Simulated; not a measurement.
# As2O: a trial structure relaxed, part 3 of 3

Aim: relax As2O from this start, Th2Ag type (I4/mcm, No. 140), and see where it ends.

DFT PBE, scalar-relativistic, plane waves, PAW. Earlier steps stand in the parts before.

## (4) Full relaxation (candidate A)

input.yaml reads:

```yaml
crystal:
  lattice:
    - [-2.8303433573, 2.8303433573, 2.7484925274]
    - [2.8303433573, -2.8303433573, 2.7484925274]
    - [2.8303433573, 2.8303433573, -2.7484925274]
  atoms:
    - { symbol: As, position: [0.1696841773, 0.6696841773, 0.8393683545] }
    - { symbol: As, position: [0.6696841773, 0.8303158227, 0.5] }
    - { symbol: As, position: [0.8303158227, 0.3303158227, 0.1606316455] }
    - { symbol: As, position: [0.3303158227, 0.1696841773, 0.5] }
    - { symbol: O, position: [0.75, 0.75, 0.0] }
    - { symbol: O, position: [0.25, 0.25, 0.0] }
basis:
  ecutwfc: 420
kpoints:
  mp_grid: { grid: [10, 10, 10] }
hamiltonian:
  xc: pbe
scf:
  occupations: { method: gaussian, width: 0.1 }
output:
  forces: true
  stress: true
  eigenvalues: true
relax:
  adjacent_minimum: "off"
  f_tol: 0.01
  max_steps: 80
  cell: { stress_tol: 0.05 }
```

Command:

```console
$ dft run input.yaml --threads 1 --pin off --max-ram 2560MiB --backend cpu --events-out ev --progress --plain --runs-dir out
```

The log of the run:

```text
Warning: RAYON_NUM_THREADS=1 ignored (pool sized by the plan → 1); use --threads N
[... 9 set-up lines as earlier in the session ...]
Crystal: 6 atoms, lattice volume = 88.071 Å³
Basis set: ecut = 420 eV, 1713 PW (Γ), exchange–correlation on 72×72×72 points (8 copies of the dense FFT grid, shifted against one another)
Bands: 44, of which v1, the nominal top of the filled ones, is band 36 counted from 1 (35 counted from 0)
[... 1 set-up line as earlier in the session ...]
Space group: I4/mcm (ITA 140), of the structure as read, at distance tolerance 4.4e-5 Å
k-points: 102 of 1000
[... 8 set-up lines as earlier in the session ...]
SCF iter   1: F=—  HF=-20551.890962 eV  |F-HF|=—  |Δ(HF+E_count)|=         —  Δρ=6.77e-3  dr2=4.73e-2  ethr=1.77e-3  ⟨swp⟩=6.5  Hψ=16772  notcnv=0  defer=1
preconditioner: auto → Kerker (q_TF=auto, 2.638 Å⁻¹)  [metal: Δε(μ)=0.023 eV  Ē_g=9.523 eV  σ=0.100 eV  W_gap=0.13  n_scr=18 (ndim 8)  ℏωp=22.4 eV  f_vac=0.000  D(μ)=3.17/eV (n_scr^D=18)]
SCF iter   2: F=—  HF=-20551.885307 eV  |F-HF|=—  |Δ(HF+E_count)|=   5.66e-3  Δρ=3.58e-3  dr2=1.46e-2  ethr=6.57e-5  ⟨swp⟩=1.0  Hψ=5304  notcnv=0  defer=3
SCF iter   3: F=—  HF=-20551.883573 eV  |F-HF|=—  |Δ(HF+E_count)|=   1.73e-3  Δρ=5.32e-4  dr2=1.93e-4  ethr=2.03e-5  ⟨swp⟩=2.0  Hψ=4947  notcnv=0  defer=3
SCF iter   4: F=—  HF=-20551.883544 eV  |F-HF|=—  |Δ(HF+E_count)|=   2.93e-5  Δρ=1.74e-4  dr2=3.02e-5  ethr=2.67e-7  ⟨swp⟩=2.0  Hψ=5971  notcnv=0  defer=3
SCF iter   5: F=—  HF=-20551.883534 eV  |F-HF|=—  |Δ(HF+E_count)|=   1.02e-5  Δρ=4.38e-5  dr2=1.49e-6  ethr=4.20e-8  ⟨swp⟩=2.0  Hψ=5175  notcnv=0  defer=3
SCF iter   6: F=—  HF=-20551.883534 eV  |F-HF|=—  |Δ(HF+E_count)|=   3.03e-7  Δρ=1.27e-5  dr2=1.55e-7  ethr=2.07e-9  ⟨swp⟩=2.0  Hψ=7999  notcnv=0  defer=3
SCF iter   7: F=-20551.883533 eV  HF=-20551.883533 eV  |F-HF|=8.94e-9  |Δ(HF+E_count)|=   1.30e-7  Δρ=5.03e-6  dr2=2.59e-8  ethr=1.39e-10  ⟨swp⟩=7.2  Hψ=18436  notcnv=0
SCF 1 converged in 7 iterations: F = -20551.883533 eV  dr2 = 2.59e-8
relax step   1: F+E_penalty+E_count = -20551.88353342 eV  Δ(F+E_penalty+E_count) = +0.000e0 eV  max|allowed force component| = 4.004e-3 eV/Å  Δτ_max = 0.0000 Å  P = +0.881 GPa  Ω = 88.071 Å³  (7 SCF iters, dr2 threshold 1.00e-7 eV, accepted)
Crystal: 6 atoms, lattice volume = 89.517 Å³
Basis set: ecut = 420 eV, 1745 PW (Γ), exchange–correlation on 72×72×72 points (8 copies of the dense FFT grid, shifted against one another)
[... 2 set-up lines as earlier in the session ...]
iter 1 solved again at ethr=3.98e-6 eV; its pass at ethr=3.10e-3 eV (dr2=2.86e-3 eV) is discarded
SCF iter   1: F=—  HF=-20551.890571 eV  |F-HF|=—  |Δ(HF+E_count)|=         —  Δρ=1.72e-3  dr2=2.56e-3  ethr=3.98e-6  ⟨swp⟩=1.3  Hψ=19583  notcnv=0
preconditioner: auto → Kerker (q_TF=auto, 2.631 Å⁻¹)  [metal: Δε(μ)=0.023 eV  Ē_g=9.433 eV  σ=0.100 eV  W_gap=0.13  n_scr=18 (ndim 8)  ℏωp=22.2 eV  f_vac=0.000  D(μ)=3.12/eV (n_scr^D=18)]
SCF iter   2: F=—  HF=-20551.890124 eV  |F-HF|=—  |Δ(HF+E_count)|=   4.46e-4  Δρ=1.02e-3  dr2=1.06e-3  ethr=3.55e-6  ⟨swp⟩=1.0  Hψ=4488  notcnv=0
SCF iter   3: F=—  HF=-20551.889814 eV  |F-HF|=—  |Δ(HF+E_count)|=   3.11e-4  Δρ=1.54e-4  dr2=3.07e-5  ethr=1.47e-6  ⟨swp⟩=2.0  Hψ=5855  notcnv=0
SCF iter   4: F=—  HF=-20551.889803 eV  |F-HF|=—  |Δ(HF+E_count)|=   1.07e-5  Δρ=4.25e-5  dr2=1.98e-6  ethr=4.27e-8  ⟨swp⟩=2.0  Hψ=5603  notcnv=0
iter 5 did not close the SCF: its close was put off for the readings that it lacked (scf_convergence_deferred on its scf_iter line)
SCF iter   5: F=-20551.889803 eV  HF=-20551.889803 eV  |F-HF|=5.72e-8  |Δ(HF+E_count)|=   1.34e-7  Δρ=1.00e-5  dr2=1.32e-7  ethr=2.75e-9  ⟨swp⟩=2.0  Hψ=5801  notcnv=0
SCF iter   6: F=-20551.889803 eV  HF=-20551.889803 eV  |F-HF|=1.19e-9  |Δ(HF+E_count)|=   3.36e-9  Δρ=3.16e-6  dr2=9.94e-9  ethr=1.84e-10  ⟨swp⟩=2.0  Hψ=13149  notcnv=0
SCF 2 converged in 6 iterations: F = -20551.889803 eV  dr2 = 9.94e-9
relax step   2: F+E_penalty+E_count = -20551.88980270 eV  Δ(F+E_penalty+E_count) = -6.269e-3 eV  max|allowed force component| = 2.686e-2 eV/Å  Δτ_max = 0.0069 Å  P = -0.389 GPa  Ω = 89.517 Å³  energy of the carried Pulay correction = -2.680e-3 eV  (6 SCF iters, dr2 threshold 6.00e-7 eV, accepted)
Crystal: 6 atoms, lattice volume = 89.614 Å³
iter 1 solved again at ethr=2.89e-6 eV; its pass at ethr=3.10e-3 eV (dr2=2.08e-3 eV) is discarded
SCF iter   1: F=—  HF=-20551.894372 eV  |F-HF|=—  |Δ(HF+E_count)|=         —  Δρ=1.35e-3  dr2=1.84e-3  ethr=2.89e-6  ⟨swp⟩=1.3  Hψ=19764  notcnv=0
preconditioner: auto → Kerker (q_TF=auto, 2.631 Å⁻¹)  [metal: Δε(μ)=0.009 eV  Ē_g=9.451 eV  σ=0.100 eV  W_gap=0.05  n_scr=18 (ndim 8)  ℏωp=22.2 eV  f_vac=0.000  D(μ)=2.91/eV (n_scr^D=18)]
SCF iter   2: F=—  HF=-20551.894096 eV  |F-HF|=—  |Δ(HF+E_count)|=   2.76e-4  Δρ=8.08e-4  dr2=7.21e-4  ethr=2.56e-6  ⟨swp⟩=1.0  Hψ=4488  notcnv=0
SCF iter   3: F=—  HF=-20551.893922 eV  |F-HF|=—  |Δ(HF+E_count)|=   1.74e-4  Δρ=1.25e-4  dr2=1.90e-5  ethr=1.00e-6  ⟨swp⟩=2.2  Hψ=6426  notcnv=0
SCF iter   4: F=—  HF=-20551.893902 eV  |F-HF|=—  |Δ(HF+E_count)|=   2.04e-5  Δρ=7.06e-5  dr2=3.86e-6  ethr=2.64e-8  ⟨swp⟩=2.0  Hψ=8158  notcnv=0
iter 5 did not close the SCF: its close was put off for the readings that it lacked (scf_convergence_deferred on its scf_iter line)
SCF iter   5: F=-20551.893902 eV  HF=-20551.893902 eV  |F-HF|=7.02e-9  |Δ(HF+E_count)|=   3.63e-7  Δρ=2.17e-5  dr2=2.65e-7  ethr=5.36e-9  ⟨swp⟩=2.0  Hψ=5922  notcnv=0
SCF iter   6: F=-20551.893902 eV  HF=-20551.893902 eV  |F-HF|=1.60e-9  |Δ(HF+E_count)|=   5.60e-8  Δρ=3.02e-6  dr2=6.04e-9  ethr=3.68e-10  ⟨swp⟩=2.0  Hψ=16648  notcnv=0
SCF 3 converged in 6 iterations: F = -20551.893902 eV  dr2 = 6.04e-9
relax step   3: F+E_penalty+E_count = -20551.89390215 eV  Δ(F+E_penalty+E_count) = -4.099e-3 eV  max|allowed force component| = 4.963e-2 eV/Å  Δτ_max = 0.0020 Å  P = -0.144 GPa  Ω = 89.614 Å³  energy of the carried Pulay correction = -2.922e-3 eV  (6 SCF iters, dr2 threshold 6.00e-7 eV, accepted)
[... from here on, the SCF cycles and remarks between the steps are left out ...]
relax step   4: F+E_penalty+E_count = -20551.89196782 eV  Δ(F+E_penalty+E_count) = +1.934e-3 eV  max|allowed force component| = 5.582e-2 eV/Å  Δτ_max = 0.0622 Å  P = +0.616 GPa  Ω = 90.369 Å³  energy of the carried Pulay correction = -4.578e-3 eV  (6 SCF iters, dr2 threshold 2.67e-7 eV, rejected (line search))
relax step   5: F+E_penalty+E_count = -20551.90505982 eV  Δ(F+E_penalty+E_count) = -1.116e-2 eV  max|allowed force component| = 5.722e-2 eV/Å  Δτ_max = 0.0256 Å  P = -0.068 GPa  Ω = 89.794 Å³  energy of the carried Pulay correction = -3.312e-3 eV  (9 SCF iters, accepted)
relax step   6: F+E_penalty+E_count = -20551.91024012 eV  Δ(F+E_penalty+E_count) = -5.180e-3 eV  max|allowed force component| = 9.543e-3 eV/Å  Δτ_max = 0.0285 Å  P = +0.105 GPa  Ω = 89.991 Å³  energy of the carried Pulay correction = -3.729e-3 eV  (6 SCF iters, dr2 threshold 2.05e-7 eV, accepted)
relax step   7: F+E_penalty+E_count = -20551.91040667 eV  Δ(F+E_penalty+E_count) = -1.666e-4 eV  max|allowed force component| = 4.819e-3 eV/Å  Δτ_max = 0.0042 Å  P = -0.001 GPa  Ω = 89.995 Å³  energy of the carried Pulay correction = -3.721e-3 eV  (6 SCF iters, dr2 threshold 7.12e-8 eV, accepted)
relax step   8: F+E_penalty+E_count = -20551.91779600 eV  Δ(F+E_penalty+E_count) = -7.389e-3 eV  max|allowed force component| = 5.195e-3 eV/Å  Δτ_max = 0.0000 Å  P = +0.121 GPa  Ω = 89.995 Å³  stress off target by 3.36e-1 GPa  SCF on the basis re-selected at this cell (its energy is not comparable with the rows above)  (7 SCF iters)
relax step   9: F+E_penalty+E_count = -20551.91795849 eV  Δ(F+E_penalty+E_count) = -1.625e-4 eV  max|allowed force component| = 2.045e-3 eV/Å  Δτ_max = 0.0022 Å  P = +0.037 GPa  Ω = 90.229 Å³  energy of the carried Pulay correction = -4.342e-4 eV  (6 SCF iters, dr2 threshold 2.83e-7 eV, accepted)
relax step  10: F+E_penalty+E_count = -20551.91779269 eV  Δ(F+E_penalty+E_count) = +1.658e-4 eV  max|allowed force component| = 9.411e-4 eV/Å  Δτ_max = 0.0009 Å  P = -0.049 GPa  Ω = 90.326 Å³  energy of the carried Pulay correction = -6.135e-4 eV  (6 SCF iters, dr2 threshold 1.07e-8 eV, accepted)
relax step  11: F+E_penalty+E_count = -20551.91786537 eV  Δ(F+E_penalty+E_count) = -7.268e-5 eV  max|allowed force component| = 9.871e-5 eV/Å  Δτ_max = 0.0003 Å  P = -0.002 GPa  Ω = 90.290 Å³  energy of the carried Pulay correction = -5.480e-4 eV  (6 SCF iters, dr2 threshold 8.32e-9 eV, accepted)
iter 1 solved again at ethr=2.69e-8 eV; its pass at ethr=3.10e-3 eV (dr2=1.94e-5 eV) is discarded
SCF iter   1: F=—  HF=-20551.918451 eV  |F-HF|=—  |Δ(HF+E_count)|=         —  Δρ=3.34e-5  dr2=1.32e-7  ethr=2.69e-8  ⟨swp⟩=3.0  Hψ=26976  notcnv=0
preconditioner: auto → Kerker (q_TF=auto, 2.627 Å⁻¹)  [metal: Δε(μ)=0.035 eV  Ē_g=9.469 eV  σ=0.100 eV  W_gap=0.19  n_scr=18 (ndim 8)  ℏωp=22.1 eV  f_vac=0.000  D(μ)=2.45/eV (n_scr^D=14)]
SCF iter   2: F=—  HF=-20551.918442 eV  |F-HF|=—  |Δ(HF+E_count)|=   9.91e-6  Δρ=1.70e-5  dr2=2.99e-8  ethr=1.84e-10  ⟨swp⟩=2.0  Hψ=6067  notcnv=0
SCF iter   3: F=—  HF=-20551.918442 eV  |F-HF|=—  |Δ(HF+E_count)|=   1.45e-7  Δρ=1.85e-6  dr2=8.66e-10  ethr=4.15e-11  ⟨swp⟩=2.0  Hψ=6128  notcnv=0
SCF iter   4: F=—  HF=-20551.918442 eV  |F-HF|=—  |Δ(HF+E_count)|=   1.86e-9  Δρ=4.37e-7  dr2=1.23e-10  ethr=1.20e-12  ⟨swp⟩=2.0  Hψ=8124  notcnv=0
iter 5 did not close the SCF: its close was put off for the readings that it lacked (scf_convergence_deferred on its scf_iter line)
SCF iter   5: F=-20551.918442 eV  HF=-20551.918442 eV  |F-HF|=0.00e0  |Δ(HF+E_count)|=  3.64e-12  Δρ=1.17e-7  dr2=1.23e-11  ethr=1.00e-12  ⟨swp⟩=2.0  Hψ=7523  notcnv=0
SCF iter   6: F=-20551.918442 eV  HF=-20551.918442 eV  |F-HF|=0.00e0  |Δ(HF+E_count)|=  3.64e-12  Δρ=2.66e-8  dr2=1.08e-12  ethr=1.00e-12  ⟨swp⟩=2.0  Hψ=12521  notcnv=0
SCF 12 converged in 6 iterations: F = -20551.918442 eV  dr2 = 1.08e-12
relax step  12: F+E_penalty+E_count = -20551.91844169 eV  Δ(F+E_penalty+E_count) = -5.763e-4 eV  max|allowed force component| = 6.328e-5 eV/Å  Δτ_max = 0.0000 Å  P = +0.000 GPa  Ω = 90.290 Å³  stress off target by 2.13e-2 GPa  SCF on the basis re-selected at this cell (its energy is not comparable with the rows above)  (6 SCF iters)
basis re-selected at this cell: Δ(F+E_penalty+E_count) = -5.763e-4 eV, ΔP = +0.003 GPa vs the last step (what re-selecting the basis moved, of the pressure what is left beyond the Pulay correction that the steps carried, after the strain that the cell walked since its last selection, with what the two solves' SCF thresholds leave and, on support functions, any second-order correction that the steps lacked; it is no measure of the basis error at this ecutwfc). This SCF's stress stands 2.13e-2 GPa from its target on what of the cell is left free (relax.cell.stress_tol is 5.00e-2 GPa) and its largest allowed force component is 6.33e-5 eV/Å (relax.f_tol is 1.00e-2 eV/Å): within both
SCF converged after 6 iterations
Free energy (F): -20551.918442 eV
Harris-Foulkes:  -20551.918442 eV  (|F-HF|=0.00e0)
Internal energy: -20551.906175 eV  (E = F + TS)
E sigma→0 (E₀):  -20551.912308 eV
Entropy (-TS):   -0.012267 eV (-2.044 meV/atom)
Fermi energy:    11.906273 eV
--- Per-component energies (eV) ---
  E_band       = -842.158672
  E_kinetic    = 748.303672
  E_local      = -6294.791737  (includes V_loc(G=0)·N_el)
  E_nonlocal   = -2588.233439
  E_hartree    = 3462.525441
  E_xc         = -462.359088
  E_vxc        = -502.091481  (∫ρ·V_xc dr)
  E_paw        = -7647.968046  (= ΣΔE_a)
  E_vpaw       = 869.598861  (= ΣTr[D̂ρ^β])
  E_aug_tail   = 0.004564  (compensation charges beyond the density's cutoff)
  E_ewald      = -7769.387543
  E_smearing   = -0.012267  (= −TS)
  E_closure    = 0.000000  (closes the sum)
  Σ components = -20551.918442   (vs F -20551.918442, Δ=0.00e0)
--- Forces (eV/Å), atoms counted from 1 ---
  atom   1  As     0.00006328     0.00006328     0.00000000
  atom   2  As    -0.00006328     0.00006328     0.00000000
  atom   3  As    -0.00006328    -0.00006328    -0.00000000
  atom   4  As     0.00006328    -0.00006328    -0.00000000
  atom   5  O      0.00000000     0.00000000    -0.00000000
  atom   6  O     -0.00000000     0.00000000     0.00000000
  max |Σ_I F_I| component: 2.10e-17 eV/Å
--- Stress (GPa, compression-positive) ---
       -0.009948      -0.000000      -0.000000
       -0.000000      -0.009948      -0.000000
       -0.000000       0.000000       0.021334
  P = ⅓ Tr σ = 0.0005 GPa (0.005 kbar)
--- Band table (eV; the first three rows and the last of 102) ---
  k-point 0: bands = ["-24.8676", "-24.8587", "-24.8580", "-24.8543", "-24.8543", "-24.8477", "-24.8477", "-24.8411", "-24.8149", "-24.8149", "-24.8144", "-24.8076", "-24.8054", "-24.7987", "-24.7831", "-24.7798", "-24.7731", "-24.7731", "-24.7405", "-24.7405", "-7.0956", "-5.8177", "-1.0621", "1.9613", "2.6530", "2.6530", "5.1691", "6.0786", "6.0786", "6.2730", "6.2730", "6.7271", "9.0504", "9.4261", "10.7029", "11.8194", "11.8194", "13.3827", "13.3827", "14.6491", "14.8237", "15.1604", "18.0654", "18.0654"]
  k-point 1: bands = ["-24.8675", "-24.8588", "-24.8576", "-24.8544", "-24.8539", "-24.8477", "-24.8476", "-24.8414", "-24.8201", "-24.8177", "-24.8111", "-24.8047", "-24.8033", "-24.7984", "-24.7841", "-24.7808", "-24.7731", "-24.7723", "-24.7408", "-24.7402", "-7.0621", "-5.8266", "-1.0933", "1.7011", "2.5119", "2.6492", "5.3229", "6.0335", "6.1446", "6.2530", "6.3965", "7.3793", "9.0762", "9.6569", "9.9975", "11.6297", "12.6210", "13.1112", "13.3912", "14.5417", "14.8073", "15.1308", "17.4858", "18.0106"]
  k-point 2: bands = ["-24.8671", "-24.8589", "-24.8567", "-24.8549", "-24.8530", "-24.8479", "-24.8477", "-24.8421", "-24.8238", "-24.8208", "-24.8099", "-24.8004", "-24.8003", "-24.7978", "-24.7863", "-24.7836", "-24.7732", "-24.7706", "-24.7409", "-24.7394", "-6.9709", "-5.8497", "-1.1931", "1.2688", "2.2132", "2.4288", "5.6529", "5.8650", "6.5473", "6.7417", "6.7567", "8.5210", "9.0981", "9.1441", "10.2172", "11.1770", "12.3997", "13.4299", "13.7480", "14.2006", "14.7564", "15.0958", "16.1837", "17.7272"]
  k-point 101: bands = ["-24.8594", "-24.8594", "-24.8588", "-24.8549", "-24.8518", "-24.8518", "-24.8474", "-24.8431", "-24.8159", "-24.8159", "-24.8134", "-24.8078", "-24.8058", "-24.7981", "-24.7942", "-24.7809", "-24.7673", "-24.7673", "-24.7404", "-24.7404", "-6.4492", "-6.0167", "-0.9909", "0.4474", "0.4474", "0.6869", "6.8808", "7.8159", "8.2127", "8.2147", "8.2147", "9.1753", "9.1753", "9.5654", "10.1158", "11.0283", "11.0283", "11.7478", "13.4201", "14.7109", "14.7109", "16.1851", "17.0909", "17.0909"]
--- Relaxed structure (10 steps of the walk, 9 accepted, 2 SCFs on fresh bases) ---
  F+E_penalty+E_count = -20551.91844169 eV   max|allowed force component| = 6.328e-5 eV/Å   (the final SCF, on the basis selected at the relaxed cell)
  cell:  # Å, volume = 90.2902 Å³
    - [-2.789930229156847, 2.789930229156847, 2.899974191411569]
    - [2.789930229156847, -2.789930229156847, 2.899974191411569]
    - [2.789930229156847, 2.789930229156847, -2.899974191411569]
  atoms:
    - { symbol: As, position: [0.16386451598449164, 0.6638645159844916, 0.8277290319689834] }
    - { symbol: As, position: [0.6638645159844917, 0.8361354840155086, 0.5000000000000001] }
    - { symbol: As, position: [0.8361354840155085, 0.33613548401550847, 0.17227096803101677] }
    - { symbol: As, position: [0.3361354840155084, 0.16386451598449164, 0.5] }
    - { symbol: O, position: [0.7500000000000001, 0.7500000000000001, -3.95832626459299e-19] }
    - { symbol: O, position: [0.25000000000000006, 0.25000000000000006, -3.958326264592985e-19] }
```

Wall time 4.8 min (1 thread of Arm Neoverse V2, shared host); peak memory 0.56 GiB.

Relaxation path:

```
step  E - E(step 1) (eV/cell)  largest force component (eV/Å)  pressure (GPa)  volume (Å³)
   1                   0.0000                          0.0040            0.88        88.07
   2                  -0.0063                          0.0269           -0.39        89.52
   3                  -0.0104                          0.0496           -0.14        89.61
   4                  -0.0084                          0.0558            0.62        90.37
   5                  -0.0215                          0.0572           -0.07        89.79
   6                  -0.0267                          0.0095            0.11        89.99
   7                  -0.0269                          0.0048            0.00        90.00
   8                  -0.0343                          0.0052            0.12        90.00
   9                  -0.0344                          0.0020            0.04        90.23
  10                  -0.0343                          0.0009           -0.05        90.33
  11                  -0.0343                          0.0001            0.00        90.29
  12                  -0.0349                          0.0001            0.00        90.29
```

Step 1 is the start. Steps 8, 12 each repeat the geometry before them on a plane-wave basis chosen anew, so the energy can jump there without any move. Step 4 was tried and not accepted.

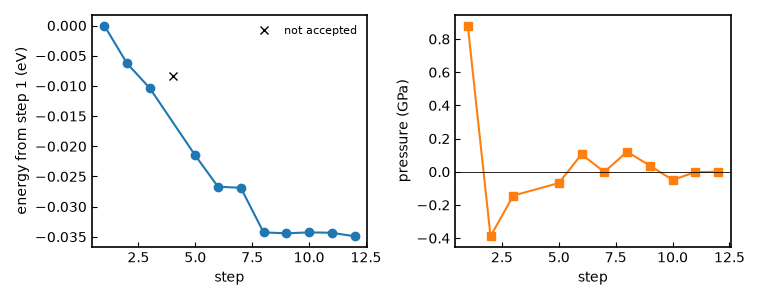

Energy and pressure along the relaxation.

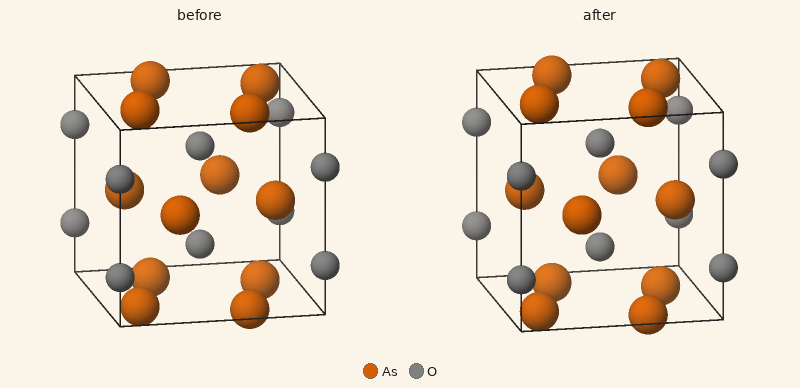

Before and after, at one scale.

Lengths and angles in the start's conventional setting:

|  | before | after | change |
| --- | --- | --- | --- |
| a (Å) | 5.661 | 5.580 | -1.4 % |
| b (Å) | 5.661 | 5.580 | -1.4 % |
| c (Å) | 5.497 | 5.800 | +5.5 % |
| volume (Å³/atom) | 14.68 | 15.05 | +2.5 % |
| shortest distance (Å) | 2.511 | 2.541 | +1.2 % |
| space group (0.01 Å) | I4/mcm | I4/mcm | same |

Forces and stress were held to the start's 16 operations: a distortion of lower symmetry was not tested.

## (5) Changing settings: xc rpbe, occupations.method fermi_dirac, occupations.width 0.3

input.yaml reads:

```yaml
crystal:
  lattice:
    - [-2.7899302292, 2.7899302292, 2.8999741914]
    - [2.7899302292, -2.7899302292, 2.8999741914]
    - [2.7899302292, 2.7899302292, -2.8999741914]
  atoms:
    - { symbol: As, position: [0.163864516, 0.663864516, 0.827729032] }
    - { symbol: As, position: [0.663864516, 0.836135484, 0.5] }
    - { symbol: As, position: [0.836135484, 0.336135484, 0.172270968] }
    - { symbol: As, position: [0.336135484, 0.163864516, 0.5] }
    - { symbol: O, position: [0.75, 0.75, 0.0] }
    - { symbol: O, position: [0.25, 0.25, 0.0] }
basis:
  ecutwfc: 420
kpoints:
  mp_grid: { grid: [10, 10, 10] }
hamiltonian:
  xc: rpbe
scf:
  occupations: { method: fermi_dirac, width: 0.3 }
output:
  forces: true
  eigenvalues: true
  stress: true
```

Command:

```console
$ dft run input.yaml --threads 1 --pin off --max-ram 2560MiB --backend cpu --events-out ev --progress --plain --runs-dir out
```

The log of the run (excerpt; [...] marks lines left out):

```text
Warning: RAYON_NUM_THREADS=1 ignored (pool sized by the plan → 1); use --threads N
band count auto-derived: 47 (N_el = 72.0; filled up to band 36; 44 by the electrons, moments and atoms)
[...]
[... 3 set-up lines as earlier in the session ...]
Functional definition: RPBE
[...]
Crystal: 6 atoms, lattice volume = 90.290 Å³
[...]
  atom   3  As    -0.05961488    -0.05961488     0.00000000
  atom   4  As     0.05961488    -0.05961488     0.00000000
  atom   5  O      0.00000000     0.00000000     0.00000000
  atom   6  O     -0.00000000    -0.00000000     0.00000000
[...]
--- Stress (GPa, compression-positive) ---
        3.286514       0.000000       0.000000
        0.000000       3.286514      -0.000000
        0.000000       0.000000       2.736974
  P = ⅓ Tr σ = 3.1033 GPa (31.033 kbar)
--- Band table (eV; the first three rows and the last of 102) ---
[...]
```

Run time: 21 s. Hardware: 1 thread of Arm Neoverse V2, shared host; peak memory 0.55 GiB.

| run | ending | energy change | pressure (GPa) | gap (eV) | force (eV/Å) | cycles | time |
| --- | --- | --- | --- | --- | --- | --- | --- |
| step 4 | converged | - | 0.0 | 0.00 | 0.00 | - | 4.8 min |
| variant | converged | not comparable | 3.1 | 0.00 | 0.08 | 7 | 21 s |

Total energies don't compare across a change of functional; the pressure goes from 0.0 to 3.1 GPa and the largest force goes from 0.00 to 0.08 eV/Å. The smearing changed too.

## (6) Results

The summary covers parts 1 to 3.

Formation energies count from the elements, computed with the same settings in runs not shown here.

Rows marked E are candidates relaxed earlier by the same steps.

| candidate | start | space group at the end | atoms | volume (Å³/atom) | energy above the lowest (meV/atom) | gap on the mesh (eV) | formation energy (eV/atom) |
| --- | --- | --- | --- | --- | --- | --- | --- |
| E1 | anti-rutile type (P4_2/mnm, No. 136) | P4_2/mnm | 6 | 17.96 | 0.0 | 0.00 | -0.001 |
| A | Th2Ag type (I4/mcm, No. 140) | I4/mcm | 6 | 15.05 | 428.7 | 0.00 | +0.428 |

**Reading.** E1 (P4_2/mnm) is lowest, 429 meV/atom under A. Other structures, not tried here, may lie lower. Its formation energy is near zero.
